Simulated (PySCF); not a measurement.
# Run report: C₂₀H₄₂Ge₁₈, NMR shielding calculation

The run: NMR shielding calculation of C₂₀H₄₂Ge₁₈. Method and program: GIAO KT3/pcSseg-1 NMR shielding, non-relativistic, gas phase (PySCF 2.14.0).

The geometry comes from this level: GFN2-xTB. Figures and captions count atoms from 1; the log counts them from 0 in places.

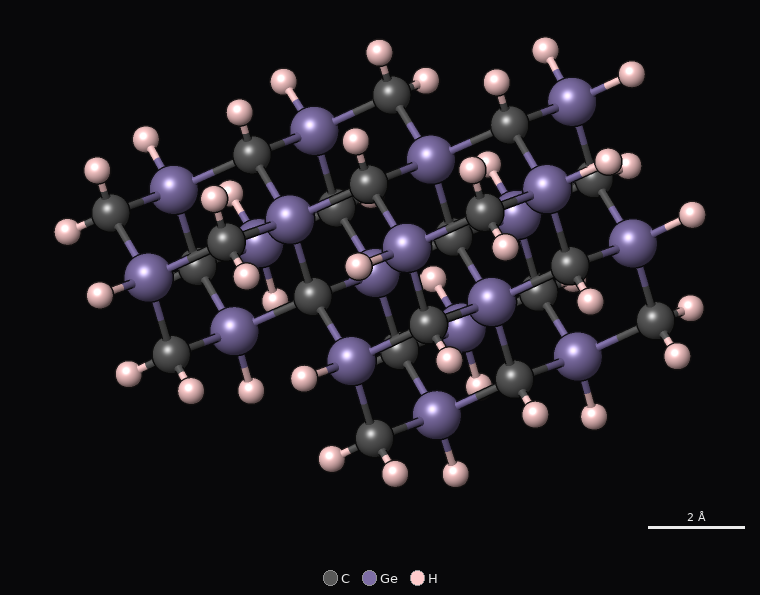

Fig. 1: The input geometry (ball-and-stick view, seen at a tilt). Sticks mark near contacts.

Key numbers:

```tsv
quantity	value
outcome	converged
total energy	−38327.041850 hartree
HOMO	−5.73 eV
LUMO	−0.97 eV
dipole moment	1.56 D
isotropic shielding, C	160.4 to 182.3 ppm
isotropic shielding, Ge	1284.1 to 1437.4 ppm
isotropic shielding, H	26.1 to 32.0 ppm
hardware	8 CPU threads, shared host
wall time	100 s (CPU time 9.8 min)
peak memory	6.4 GiB
```

Notes:

Spin–orbit coupling is left out, which matters for the heavy atoms.

The input:
```
{"job": {"kind": "nmr", "xc": "KT3", "basis": "pcSseg-1", "pop": false}, "charge": 0, "multiplicity": 1}
C     -3.150250     2.134313    -1.038950
C     -0.870679    -0.145119    -1.013630
C     -3.144988    -0.121011    -3.296414
C     -0.889150     2.137934    -3.298984
Ge    -2.012295     1.004139    -4.453209
Ge    -1.998140    -1.272369    -2.174584
Ge    -4.285029     1.012337    -2.175146
C     -0.869295    -0.137505    -5.593381
C     -0.847711    -2.415936    -3.298867
C     -0.852752    -0.152173     3.544859
C     -3.148152    -0.146133     1.287536
C     -0.854482     2.137021     1.250633
Ge    -2.019932     0.992812     0.125573
Ge    -2.004757    -1.283245     2.418865
C     -0.863145    -2.423964     1.292525
C     -0.874353     4.424440    -1.024840
Ge    -2.015035     3.284811    -2.163071
C      1.405661     2.135256    -0.998458
C      3.698646    -0.140515    -1.029780
C      1.409422    -0.159154    -3.300546
Ge     2.558869    -1.285454    -2.166737
Ge     0.274848    -1.281326    -4.456638
Ge     0.269439     0.997842    -2.159237
C      1.412138    -2.423823    -1.041611
Ge     0.282374    -3.557011    -2.173585
C      1.425141    -0.140794     5.846867
Ge     2.565805     1.002189     4.713224
Ge     0.283624    -1.274415     4.698672
C      1.425259     2.137097     3.579504
C      3.700239    -0.139844     3.574417
C      1.424902    -0.141054     1.266039
Ge     2.555439     0.987039     0.114383
Ge     2.555580    -1.265351     2.426775
Ge     0.275598    -1.295458     0.128366
Ge     0.289587     1.007711     2.409121
C      1.403821    -2.413797     3.544186
Ge     0.268075    -3.555719     2.424004
Ge     0.264244     3.286673     0.114469
H     -3.775539     2.759382    -0.401913
H     -3.771128    -0.758735    -3.920850
H     -0.250411     2.765647    -3.922118
H     -2.904771     1.904333    -5.311067
H     -2.892674    -2.165560    -1.299936
H     -5.211326     0.153630    -1.334416
H     -5.164789     1.882805    -3.047694
H     -1.492942    -0.759811    -6.232969
H     -0.250053     0.483813    -6.237823
H     -1.486157    -3.041984    -3.922733
H     -1.477328     0.486374     4.170851
H     -3.802089    -0.765144     0.677396
H     -3.772409     0.490314     1.911425
H     -1.486209     2.758655     1.885312
H     -2.860114    -2.179270     3.317556
H     -1.493087    -3.056846     0.669092
H     -1.496486     5.063660    -0.401853
H     -0.252938     5.066650    -1.645297
H     -2.907705     4.143546    -3.063504
H      2.037696     2.758420    -1.631550
H      4.327223     0.492762    -1.652453
H      4.347189    -0.759907    -0.414039
H      2.035409     0.480966    -3.923945
H      3.415007    -2.178279    -3.067077
H      1.174897    -2.171109    -5.316092
H      2.042100    -3.055353    -0.416271
H     -0.580353    -4.473923    -1.327383
H      1.155611    -4.435364    -3.043235
H      2.043478    -0.769967     6.485744
H      0.801926     0.475728     6.492819
H      3.448720     1.883637     5.599495
H     -0.620996    -2.170742     5.553325
H      0.783168     2.759214     4.201067
H      2.040767     2.795877     2.970264
H      4.325830    -0.780085     4.194938
H      4.354422     0.476237     2.960372
H      3.427997     1.903067     0.982104
H      3.438461    -2.176446     1.557722
H      2.040052    -3.040945     4.169628
H     -0.606435    -4.433360     3.294719
H      1.127021    -4.478396     1.578791
H      1.162197     4.166971     0.989334
```

The first line tells a small driver script what to run in PySCF; the rest is the geometry in Å.

Launch command:
```bash
OMP_NUM_THREADS=8 python <driver script> task.json out
```

Output:
```
start: PBE on a coarse grid of 300687 points
cycle   1  E = -38161.2005999227  dE = -5.814e+00  |g| = 4.808e+00  |ddm| = 1.131e+01
cycle   2  E = -38157.7072560329  dE =  3.493e+00  |g| = 6.474e+00  |ddm| = 8.038e+00
cycle   3  E = -38162.9706940359  dE = -5.263e+00  |g| = 1.009e+00  |ddm| = 6.352e+00
cycle   4  E = -38163.1781246747  dE = -2.074e-01  |g| = 5.672e-01  |ddm| = 2.164e+00
cycle   5  E = -38163.2462237003  dE = -6.810e-02  |g| = 2.141e-01  |ddm| = 1.141e+00
cycle   6  E = -38163.2579148468  dE = -1.169e-02  |g| = 5.310e-02  |ddm| = 3.794e-01
cycle   7  E = -38163.2585438933  dE = -6.290e-04  |g| = 1.981e-02  |ddm| = 9.521e-02
cycle   8  E = -38163.2586237148  dE = -7.982e-05  |g| = 6.831e-03  |ddm| = 3.353e-02
final grid: 590720 points
cycle   9  E = -38326.7918740899  dE = -2.479e-02  |g| = 2.011e+00  |ddm| = 2.138e+00
cycle  10  E = -38326.5940237864  dE =  1.979e-01  |g| = 2.545e+00  |ddm| = 2.734e+00
cycle  11  E = -38327.0324262458  dE = -4.384e-01  |g| = 1.906e-01  |ddm| = 1.618e+00
cycle  12  E = -38327.0396030884  dE = -7.177e-03  |g| = 9.035e-02  |ddm| = 4.351e-01
cycle  13  E = -38327.0415304932  dE = -1.927e-03  |g| = 3.371e-02  |ddm| = 1.936e-01
cycle  14  E = -38327.0418556628  dE = -3.252e-04  |g| = 5.380e-03  |ddm| = 5.403e-02
cycle  15  E = -38327.0418551188  dE =  5.440e-07  |g| = 2.250e-03  |ddm| = 1.013e-02
cycle  16  E = -38327.0418538146  dE =  1.304e-06  |g| = 6.295e-04  |ddm| = 4.223e-03
cycle  17  E = -38327.0418534992  dE =  3.154e-07  |g| = 2.652e-04  |ddm| = 1.258e-03
cycle  18  E = -38327.0418503645  dE =  3.135e-06  |g| = 8.968e-05  |ddm| = 4.824e-04
converged SCF energy = -38327.0418503645

GIAO shielding tensors (ppm)
atom      isotropic    diamagn.    paramagn.     s11        s22        s33       span
  0 C      175.525     259.478     -83.953    164.808    176.882    184.885     20.077
  1 C      160.416     260.984    -100.568    152.256    160.008    168.983     16.727
  2 C      180.181     264.049     -83.868    169.509    178.683    192.351     22.842
  3 C      169.515     260.167     -90.652    164.065    169.388    175.094     11.029
  4 Ge    1348.204    2758.280   -1410.076   1293.651   1366.763   1384.197     90.547
  5 Ge    1350.280    2760.164   -1409.884   1264.065   1369.379   1417.394    153.329
  6 Ge    1435.147    2758.177   -1323.030   1342.730   1411.277   1551.435    208.705
  7 C      175.446     259.600     -84.154    171.362    175.774    179.204      7.842
  8 C      180.290     264.534     -84.244    170.282    178.223    192.365     22.083
  9 C      172.601     260.124     -87.523    167.642    172.350    177.811     10.169
 10 C      174.494     259.127     -84.633    166.603    176.000    180.879     14.276
 11 C      165.292     261.737     -96.445    155.855    164.551    175.471     19.617
 12 Ge    1293.071    2757.387   -1464.316   1272.737   1297.199   1309.279     36.542
 13 Ge    1343.787    2758.546   -1414.758   1282.349   1367.019   1381.995     99.646
 14 C      180.491     257.097     -76.606    176.664    180.800    184.011      7.347
 15 C      175.718     258.538     -82.820    171.196    175.408    180.550      9.354
 16 Ge    1346.906    2757.532   -1410.627   1290.167   1367.036   1383.514     93.348
 17 C      169.188     261.290     -92.102    164.244    171.109    172.210      7.966
 18 C      179.686     258.819     -79.133    174.224    180.770    184.063      9.838
 19 C      169.743     260.644     -90.901    165.365    169.285    174.578      9.213
 20 Ge    1344.617    2758.464   -1413.847   1284.036   1365.844   1383.971     99.935
 21 Ge    1349.157    2759.468   -1410.311   1294.510   1369.248   1383.712     89.201
 22 Ge    1284.090    2756.394   -1472.304   1269.495   1290.914   1291.862     22.367
 23 C      180.170     259.008     -78.838    176.704    180.700    183.105      6.402
 24 Ge    1437.367    2759.775   -1322.407   1343.869   1414.765   1553.468    209.599
 25 C      178.265     260.176     -81.911    171.394    181.180    182.222     10.828
 26 Ge    1363.049    2756.678   -1393.629   1307.727   1385.219   1396.202     88.475
 27 Ge    1346.701    2760.374   -1413.673   1289.289   1369.339   1381.476     92.187
 28 C      176.776     255.296     -78.520    167.065    180.453    182.811     15.746
 29 C      182.227     258.560     -76.332    179.848    181.734    185.100      5.252
 30 C      167.306     264.344     -97.038    163.409    164.786    173.722     10.312
 31 Ge    1363.903    2760.689   -1396.787   1287.034   1394.664   1410.010    122.975
 32 Ge    1360.524    2761.768   -1401.245   1280.474   1383.458   1417.639    137.165
 33 Ge    1289.307    2754.771   -1465.464   1264.111   1295.481   1308.330     44.219
 34 Ge    1292.172    2759.249   -1467.077   1277.161   1289.613   1309.741     32.580
 35 C      182.333     267.096     -84.763    174.390    177.393    195.216     20.826
 36 Ge    1435.028    2760.027   -1324.999   1342.841   1409.874   1552.369    209.528
 37 Ge    1361.173    2761.526   -1400.354   1291.478   1380.706   1411.335    119.857
 38 H       31.955      34.403      -2.448     26.782     28.433     40.650     13.869
 39 H       31.873      34.152      -2.279     25.650     27.988     41.979     16.329
 40 H       31.619      35.320      -3.701     26.966     28.735     39.156     12.189
 41 H       26.488      30.698      -4.210     18.422     21.109     39.932     21.510
 42 H       26.141      34.549      -8.408     20.491     22.951     34.980     14.489
 43 H       27.042      29.801      -2.759     19.311     23.666     38.149     18.837
 44 H       27.369      30.599      -3.229     20.295     20.688     41.126     20.831
 45 H       31.365      29.557       1.808     25.653     27.233     41.208     15.555
 46 H       31.384      30.651       0.734     26.073     27.166     40.914     14.840
 47 H       31.876      34.794      -2.918     25.420     28.120     42.087     16.666
 48 H       31.739      36.219      -4.481     26.106     29.499     39.611     13.505
 49 H       30.277      34.943      -4.666     24.186     29.867     36.778     12.592
 50 H       31.696      33.459      -1.763     25.343     29.534     40.211     14.867
 51 H       31.634      37.752      -6.117     26.663     30.030     38.210     11.546
 52 H       26.364      32.222      -5.858     18.360     21.023     39.710     21.350
 53 H       30.875      36.215      -5.340     24.946     29.428     38.251     13.306
 54 H       31.477      31.696      -0.219     25.786     27.662     40.983     15.197
 55 H       31.434      31.531      -0.097     25.889     27.390     41.023     15.134
 56 H       26.439      31.056      -4.617     18.391     20.881     40.046     21.655
 57 H       31.585      37.002      -5.417     26.950     28.599     39.205     12.255
 58 H       31.623      32.494      -0.871     25.923     27.464     41.483     15.560
 59 H       30.846      33.952      -3.106     24.542     29.367     38.629     14.087
 60 H       31.605      35.915      -4.310     26.616     28.963     39.237     12.620
 61 H       26.413      31.929      -5.516     18.596     20.765     39.877     21.281
 62 H       26.482      31.183      -4.701     18.313     21.383     39.751     21.438
 63 H       30.844      36.543      -5.699     24.707     29.223     38.602     13.895
 64 H       27.180      31.525      -4.345     19.539     24.428     37.573     18.035
 65 H       27.369      31.551      -4.182     20.042     21.050     41.016     20.974
 66 H       31.423      28.598       2.826     25.764     27.020     41.486     15.721
 67 H       31.456      30.304       1.152     26.294     27.008     41.065     14.772
 68 H       26.490      26.492      -0.002     18.855     19.520     41.094     22.239
 69 H       26.472      31.181      -4.709     18.435     21.592     39.390     20.955
 70 H       31.771      32.081      -0.310     25.252     30.073     39.989     14.737
 71 H       30.279      35.100      -4.821     23.418     31.344     36.075     12.658
 72 H       31.629      29.853       1.775     25.586     27.554     41.746     16.161
 73 H       30.946      34.182      -3.236     24.358     30.349     38.132     13.774
 74 H       26.337      35.824      -9.487     19.201     22.566     37.245     18.044
 75 H       26.308      34.484      -8.176     19.116     24.003     35.805     16.689
 76 H       31.929      34.961      -3.032     25.194     27.930     42.662     17.468
 77 H       27.342      31.539      -4.197     20.179     21.037     40.810     20.631
 78 H       27.178      31.668      -4.490     19.314     24.566     37.654     18.339
 79 H       26.343      33.638      -7.295     17.483     23.314     38.230     20.747
```

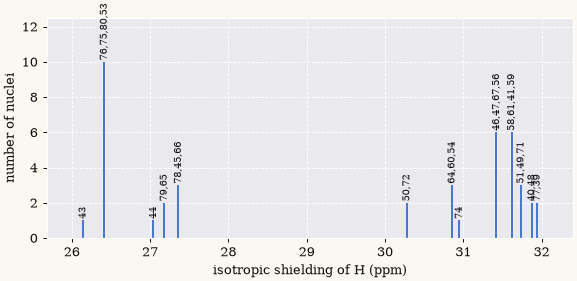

Fig. 2: Isotropic shieldings of the hydrogen nuclei in this fixed geometry, labelled by atom number; shielding grows to the right, so chemical shift grows to the left. The least shielded is H43 (26.1 ppm), the most shielded H39 (32.0 ppm).

Hardware: 8 threads of Intel Xeon 6975P-C. The machine was shared with other jobs.
